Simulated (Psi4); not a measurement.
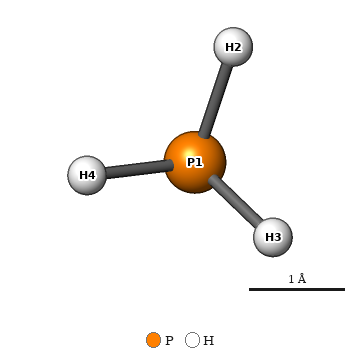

The structure as given in the input (ball-and-stick view, seen at a tilt; atoms are numbered from 1 in the order of the input).

**Molecular dynamics, with input and output: PH$_{3}$ (part 1 of 2)**

System: PH$_{3}$, SMILES P.
Method: M06-2X/6-311G**, RKS (Psi4 1.11).

The geometry comes from this level: PBE0-D4/def2-TZVP.

**Input file (run_ase.py)**
```python
import numpy as np
from ase.calculators.psi4 import Psi4
from ase import Atoms
from ase import units
from ase.md.velocitydistribution import MaxwellBoltzmannDistribution, Stationary
from ase.md.verlet import VelocityVerlet

atoms = Atoms(['P', 'H', 'H', 'H'], positions=[
    [0.346000, -0.326500, -0.332800],
    [0.630900, -0.034000, 1.027000],
    [-1.005500, -0.663000, -0.057200],
    [0.028700, 1.023500, -0.636900],
])
calc = Psi4(atoms=atoms, method='m06-2x', basis='6-311G**', memory='1600MB', num_threads=1, charge=0, multiplicity=1, label='calc')
atoms.calc = calc

MaxwellBoltzmannDistribution(atoms, temperature_K=100.0, rng=np.random.default_rng(347))
Stationary(atoms)
dyn = VelocityVerlet(atoms, 1.0 * units.fs)
def show():
    ep, ek = atoms.get_potential_energy(), atoms.get_kinetic_energy()
    print(f'step {dyn.nsteps:3d}  Epot {ep:14.6f}  Ekin {ek:9.6f}  Etot {ep + ek:14.6f} eV  T {atoms.get_temperature():7.1f} K')
dyn.attach(show)
dyn.run(40)
```

Command:
```bash
python run_ase.py
```

**Output**
```
gradient() will perform analytic gradient computation.

   => Loading Basis Set <=

    Name: 6-311G**
    Role: ORBITAL
    Keyword: BASIS

         ---------------------------------------------------------
                                   SCF
                              RKS Reference
                        1 Threads,   1525 MiB Core
         ---------------------------------------------------------

  ==> Geometry <==

    Molecular point group: c1
    Full point group: C1

    Geometry (in Angstrom), charge = 0, multiplicity = 1:

       Center              X                  Y                   Z               Mass
    ------------   -----------------  -----------------  -----------------  -----------------
         P            0.037313293159    -0.034240395235    -0.041939607899    30.973761998420
         H            0.493491131181     0.211908834672     1.276450484745     1.007825032230
         H           -1.257725553224    -0.454091077422     0.317362601608     1.007825032230
         H           -0.382525208576     1.294501662108    -0.304871661168     1.007825032230

  Running in c1 symmetry.

  Rotational constants: A =      4.65029  B =      4.46187  C =      3.83365 [cm^-1]
  Rotational constants: A = 139412.12846  B = 133763.35420  C = 114930.00840 [MHz]
  Nuclear repulsion =   17.598591018597002

  Charge       = 0
  Multiplicity = 1
  Electrons    = 18
  Nalpha       = 9
  Nbeta        = 9

  ==> Algorithm <==

  SCF Algorithm Type is DF.
  DIIS enabled.
  MOM disabled.
  Fractional occupation disabled.
  Guess Type is SAD.
  Energy threshold   = 1.00e-08
  Density threshold  = 1.00e-08
  Integral threshold = 1.00e-12

  ==> Primary Basis <==

  Basis Set: 6-311G**
    Blend: 6-311G**
    Number of shells: 24
    Number of basis functions: 44
    Number of Cartesian functions: 45
    Spherical Harmonics?: true
    Max angular momentum: 2

  ==> DFT Potential <==

   => LibXC <=

    Version 7.1.2

   => Composite Functional: M06-2X <=

    Deriv               =              1
    GGA                 =           TRUE
    Meta                =           TRUE

    Exchange Hybrid     =           TRUE
    MP2 Hybrid          =          FALSE

   => Exchange Functionals <=

    1.0000   XC_HYB_MGGA_X_M06_2X

   => Exact (HF) Exchange <=

    0.5400               HF

   => Correlation Functionals <=

    1.0000   XC_MGGA_C_M06_2X

   => LibXC Density Thresholds  <==

    XC_MGGA_C_M06_2X:  1.00E-12
    XC_HYB_MGGA_X_M06_2X:  1.00E-15

   => Molecular Quadrature <=

    Radial Scheme          =       TREUTLER
    Pruning Scheme         =           NONE
    Nuclear Scheme         =       TREUTLER

    Blocking Scheme        =         OCTREE
    BS radius alpha        =              1
    Pruning alpha          =              1
    Radial Points          =             75
    Spherical Points       =            302
    Total Points           =          87811
    Total Blocks           =            698
    Max Points             =            256
    Max Functions          =             44
    Weights Tolerance      =       1.00E-15

   => Loading Basis Set <=

    Name: (6-311G** AUX)
    Role: JKFIT
    Keyword: DF_BASIS_SCF

  ==> Integral Setup <==

  DFHelper Memory: AOs need 0.004 GiB; user supplied 0.873 GiB.
  SCF_SUBTYPE=INCORE selected. In-core MEM_DF algorithm will be used.
  Using in-core AOs.

  ==> MemDFJK: Density-Fitted J/K Matrices <==

    J tasked:                   Yes
    K tasked:                   Yes
    wK tasked:                   No
    Memory [MiB]:               894
    Algorithm:                 Core
    Schwarz Cutoff:           1E-12
    Mask sparsity (%):       0.0000
    Fitting Condition:        1E-10

   => Auxiliary Basis Set <=

  Basis Set: (6-311G** AUX)
    Blend: CC-PVTZ-JKFIT
    Number of shells: 67
    Number of basis functions: 211
    Number of Cartesian functions: 250
    Spherical Harmonics?: true
    Max angular momentum: 4

  Cached 100.0% of DFT collocation blocks in 0.244 [GiB].

  Minimum eigenvalue in the overlap matrix is 1.8037563445E-02.
  Reciprocal condition number of the overlap matrix is 3.7393659683E-03.
    Using symmetric orthogonalization.

  ==> Pre-Iterations <==

  SCF Guess: Superposition of Atomic Densities via on-the-fly atomic UHF (no occupation information).

   -------------------------
    Irrep   Nso     Nmo
   -------------------------
     A         44      44
   -------------------------
    Total      44      44
   -------------------------

  ==> Iterations <==

                           Total Energy        Delta E     RMS |[F,P]|

   @DF-RKS iter SAD:  -342.81403692348431   -3.42814e+02   0.00000e+00
   @DF-RKS iter   1:  -343.07749238985633   -2.63455e-01   8.12233e-03 DIIS/ADIIS
   @DF-RKS iter   2:  -343.10247722751984   -2.49848e-02   4.72660e-03 DIIS/ADIIS
   @DF-RKS iter   3:  -343.11586605782412   -1.33888e-02   1.98213e-04 DIIS/ADIIS
   @DF-RKS iter   4:  -343.11592277229028   -5.67145e-05   4.57958e-05 DIIS
   @DF-RKS iter   5:  -343.11592533678220   -2.56449e-06   3.90304e-06 DIIS
   @DF-RKS iter   6:  -343.11592537475337   -3.79712e-08   8.17009e-07 DIIS
   @DF-RKS iter   7:  -343.11592537592901   -1.17564e-09   1.99424e-07 DIIS
   @DF-RKS iter   8:  -343.11592537601541   -8.64020e-11   3.93268e-08 DIIS
   @DF-RKS iter   9:  -343.11592537602036   -4.94538e-12   1.07406e-08 DIIS
   @DF-RKS iter  10:  -343.11592537602064   -2.84217e-13   7.04572e-10 DIIS
  Energy and wave function converged.

  ==> Post-Iterations <==

   Electrons on quadrature grid:
      Ntotal   =   18.0000040025 ; deviation = 4.003e-06

    Orbital Energies [Eh]
    ---------------------

    Doubly Occupied:

       1A    -78.015909     2A     -6.843760     3A     -4.959412
       4A     -4.959399     5A     -4.956889     6A     -0.729574
       7A     -0.451166     8A     -0.444679     9A     -0.322669

    Virtual:

      10A      0.057643    11A      0.061440    12A      0.074393
      13A      0.187594    14A      0.189424    15A      0.198458
      16A      0.376402    17A      0.380255    18A      0.416000
      19A      0.612522    20A      0.644221    21A      0.647776
      22A      0.710476    23A      0.948195    24A      0.951820
      25A      1.350450    26A      1.354391    27A      1.361620
      28A      1.413272    29A      1.493534    30A      1.498204
      31A      1.682745    32A      1.683526    33A      1.758833
      34A      1.905913    35A      2.136367    36A      2.154800
      37A      2.561291    38A      2.576861    39A      2.624999
      40A      7.135926    41A     13.996410    42A     14.009353
      43A     14.014622    44A    163.431848

    Final Occupation by Irrep:
              A
    DOCC [     9 ]
    NA   [     9 ]
    NB   [     9 ]

  @DF-RKS Final Energy:  -343.11592537602064

   => Energetics <=

    Nuclear Repulsion Energy =             17.5985910185970020
    One-Electron Energy =                -508.7377947161730845
    Two-Electron Energy =                 159.5550490249921722
    DFT Exchange-Correlation Energy =     -11.5317707034367558
    Empirical Dispersion Energy =           0.0000000000000000
    VV10 Nonlocal Energy =                  0.0000000000000000
    Total Energy =                       -343.1159253760206411

Computation Completed

Properties will be evaluated at   0.000000,   0.000000,   0.000000 [a0]

Properties computed using the SCF density matrix

 Multipole Moments:

 ------------------------------------------------------------------------------------
     Multipole            Electronic (a.u.)      Nuclear  (a.u.)        Total (a.u.)
 ------------------------------------------------------------------------------------

 L = 1.  Multiply by 2.5417464519 to convert [e a0] to [Debye]
 Dipole X            :          0.9160891           -1.1093831           -0.1932940
 Dipole Y            :         -0.8407140            1.0180210            0.1773070
 Dipole Z            :         -1.0102963            1.2469307            0.2366344
 Magnitude           :                                                    0.3532650

 ------------------------------------------------------------------------------------

	total time  =          3 seconds =       0.05 minutes

         ------------------------------------------------------------
                                   SCF GRAD
         ------------------------------------------------------------

  ==> Geometry <==

    Molecular point group: c1
    Full point group: C1

    Geometry (in Angstrom), charge = 0, multiplicity = 1:

       Center              X                  Y                   Z               Mass
    ------------   -----------------  -----------------  -----------------  -----------------
         P            0.037313293159    -0.034240395235    -0.041939607899    30.973761998420
         H            0.493491131181     0.211908834672     1.276450484745     1.007825032230
         H           -1.257725553224    -0.454091077422     0.317362601608     1.007825032230
         H           -0.382525208576     1.294501662108    -0.304871661168     1.007825032230

  Nuclear repulsion =   17.598591018597002

  ==> Basis Set <==

  Basis Set: 6-311G**
    Blend: 6-311G**
    Number of shells: 24
    Number of basis functions: 44
    Number of Cartesian functions: 45
    Spherical Harmonics?: true
    Max angular momentum: 2

  ==> DFJKGrad: Density-Fitted SCF Gradients <==

    Gradient:                    1
    J tasked:                  Yes
    K tasked:                  Yes
    wK tasked:                  No
    Integrals threads:           1
    Memory [MiB]:             1144
    Schwarz Cutoff:          1E-12
    Fitting Condition:       1E-10

   => Auxiliary Basis Set <=

  Basis Set: (6-311G** AUX)
    Blend: CC-PVTZ-JKFIT
    Number of shells: 67
    Number of basis functions: 211
    Number of Cartesian functions: 250
    Spherical Harmonics?: true
    Max angular momentum: 4

  ==> DFT Potential <==

   => LibXC <=

    Version 7.1.2

   => Composite Functional: M06-2X <=

    Deriv               =              1
    GGA                 =           TRUE
    Meta                =           TRUE

    Exchange Hybrid     =           TRUE
    MP2 Hybrid          =          FALSE

   => Exchange Functionals <=

    1.0000   XC_HYB_MGGA_X_M06_2X

   => Exact (HF) Exchange <=

    0.5400               HF

   => Correlation Functionals <=

    1.0000   XC_MGGA_C_M06_2X

   => LibXC Density Thresholds  <==

    XC_MGGA_C_M06_2X:  1.00E-12
    XC_HYB_MGGA_X_M06_2X:  1.00E-15

   => Molecular Quadrature <=

    Radial Scheme          =       TREUTLER
    Pruning Scheme         =           NONE
    Nuclear Scheme         =       TREUTLER

    Blocking Scheme        =         OCTREE
    BS radius alpha        =              1
    Pruning alpha          =              1
    Radial Points          =             75
    Spherical Points       =            302
    Total Points           =          87811
    Total Blocks           =            698
    Max Points             =            256
    Max Functions          =             44
    Weights Tolerance      =       1.00E-15

  -Total Gradient:
     Atom            X                  Y                   Z
    ------   -----------------  -----------------  -----------------
       1       -0.003447286989    -0.000224283766     0.005720186527
       2        0.003303670195    -0.001453458530     0.000176207041
       3        0.001836277745     0.001259400111    -0.003619562237
       4       -0.001840125507     0.000356187591    -0.002258290433

	total time  =          1 seconds =       0.02 minutes
```

**Standard output**
```
step   0  Epot   -9336.668329  Ekin  0.046856  Etot   -9336.621473 eV  T    90.6 K
step   1  Epot   -9336.661370  Ekin  0.040168  Etot   -9336.621201 eV  T    77.7 K
step   2  Epot   -9336.647154  Ekin  0.026723  Etot   -9336.620431 eV  T    51.7 K
step   3  Epot   -9336.635412  Ekin  0.015550  Etot   -9336.619862 eV  T    30.1 K
step   4  Epot   -9336.632398  Ekin  0.012881  Etot   -9336.619517 eV  T    24.9 K
step   5  Epot   -9336.639410  Ekin  0.018969  Etot   -9336.620441 eV  T    36.7 K
step   6  Epot   -9336.649826  Ekin  0.027971  Etot   -9336.621855 eV  T    54.1 K
step   7  Epot   -9336.652593  Ekin  0.031410  Etot   -9336.621183 eV  T    60.7 K
step   8  Epot   -9336.645850  Ekin  0.024714  Etot   -9336.621136 eV  T    47.8 K
step   9  Epot   -9336.633371  Ekin  0.012615  Etot   -9336.620756 eV  T    24.4 K
step  10  Epot   -9336.626647  Ekin  0.006789  Etot   -9336.619858 eV  T    13.1 K
step  11  Epot   -9336.634833  Ekin  0.014659  Etot   -9336.620174 eV  T    28.4 K
step  12  Epot   -9336.652251  Ekin  0.030909  Etot   -9336.621342 eV  T    59.8 K
step  13  Epot   -9336.664865  Ekin  0.042850  Etot   -9336.622015 eV  T    82.9 K
step  14  Epot   -9336.663534  Ekin  0.042532  Etot   -9336.621002 eV  T    82.3 K
step  15  Epot   -9336.652519  Ekin  0.032163  Etot   -9336.620356 eV  T    62.2 K
step  16  Epot   -9336.640375  Ekin  0.020264  Etot   -9336.620111 eV  T    39.2 K
step  17  Epot   -9336.635042  Ekin  0.014833  Etot   -9336.620209 eV  T    28.7 K
step  18  Epot   -9336.639066  Ekin  0.018670  Etot   -9336.620396 eV  T    36.1 K
step  19  Epot   -9336.648982  Ekin  0.028056  Etot   -9336.620926 eV  T    54.3 K
step  20  Epot   -9336.656657  Ekin  0.034926  Etot   -9336.621731 eV  T    67.5 K
step  21  Epot   -9336.653394  Ekin  0.032047  Etot   -9336.621347 eV  T    62.0 K
step  22  Epot   -9336.641107  Ekin  0.019599  Etot   -9336.621508 eV  T    37.9 K
step  23  Epot   -9336.627631  Ekin  0.007336  Etot   -9336.620296 eV  T    14.2 K
step  24  Epot   -9336.626591  Ekin  0.006689  Etot   -9336.619902 eV  T    12.9 K
step  25  Epot   -9336.640160  Ekin  0.019106  Etot   -9336.621054 eV  T    37.0 K
step  26  Epot   -9336.656426  Ekin  0.034314  Etot   -9336.622112 eV  T    66.4 K
step  27  Epot   -9336.662593  Ekin  0.040782  Etot   -9336.621812 eV  T    78.9 K
step  28  Epot   -9336.656544  Ekin  0.035564  Etot   -9336.620980 eV  T    68.8 K
step  29  Epot   -9336.645316  Ekin  0.024528  Etot   -9336.620788 eV  T    47.4 K
step  30  Epot   -9336.637428  Ekin  0.016334  Etot   -9336.621093 eV  T    31.6 K
step  31  Epot   -9336.637045  Ekin  0.016603  Etot   -9336.620442 eV  T    32.1 K
step  32  Epot   -9336.645201  Ekin  0.024781  Etot   -9336.620420 eV  T    47.9 K
step  33  Epot   -9336.656670  Ekin  0.034516  Etot   -9336.622154 eV  T    66.8 K
step  34  Epot   -9336.658768  Ekin  0.037289  Etot   -9336.621479 eV  T    72.1 K
step  35  Epot   -9336.650565  Ekin  0.028836  Etot   -9336.621730 eV  T    55.8 K
step  36  Epot   -9336.635511  Ekin  0.014478  Etot   -9336.621032 eV  T    28.0 K
step  37  Epot   -9336.626601  Ekin  0.006412  Etot   -9336.620189 eV  T    12.4 K
step  38  Epot   -9336.633042  Ekin  0.012379  Etot   -9336.620664 eV  T    23.9 K
step  39  Epot   -9336.649062  Ekin  0.027188  Etot   -9336.621873 eV  T    52.6 K
step  40  Epot   -9336.659897  Ekin  0.038200  Etot   -9336.621697 eV  T    73.9 K
```

**Trajectory as extended XYZ (Å, eV, eV/Å), 41 frames, from step=0 to step=40**
```
4
Properties=species:S:1:pos:R:3:forces:R:3 step=0 energy=-9336.66841
P     0.3460   -0.3265   -0.3328   -0.1156   0.1095   0.1145
H     0.6309   -0.0340    1.0270    0.0110  -0.0359  -0.0729
H    -1.0055   -0.6630   -0.0572    0.0734  -0.0085  -0.0359
H     0.0287    1.0235   -0.6369    0.0367  -0.0701  -0.0020
4
Properties=species:S:1:pos:R:3:forces:R:3 step=1 energy=-9336.66145
P     0.3466   -0.3260   -0.3324   -0.5571  -0.0747   0.0636
H     0.6440   -0.0396    1.0223   -0.0264   0.0002  -0.0041
H    -1.0283   -0.6672   -0.0598    0.5285   0.0967  -0.0705
H     0.0208    1.0188   -0.6406    0.0537  -0.0210   0.0048
4
Properties=species:S:1:pos:R:3:forces:R:3 step=2 energy=-9336.64723
P     0.3470   -0.3256   -0.3321   -0.8653  -0.2298  -0.0110
H     0.6569   -0.0452    1.0176   -0.0588   0.0313   0.0670
H    -1.0460   -0.6705   -0.0631    0.8493   0.1605  -0.0835
H     0.0134    1.0140   -0.6443    0.0639   0.0345   0.0194
4
Properties=species:S:1:pos:R:3:forces:R:3 step=3 energy=-9336.63549
P     0.3471   -0.3252   -0.3317   -1.0086  -0.3392  -0.0945
H     0.6692   -0.0505    1.0135   -0.0871   0.0602   0.1229
H    -1.0556   -0.6722   -0.0673    1.0118   0.1783  -0.0697
H     0.0065    1.0094   -0.6478    0.0833   0.0905   0.0405
```

Time and hardware: the Psi4 run behind this (4 atoms in its input) took 2.7 min on one thread of Intel Xeon Platinum 8259CL (Skylake/Cascade Lake). The host was shared, so the time is rough.
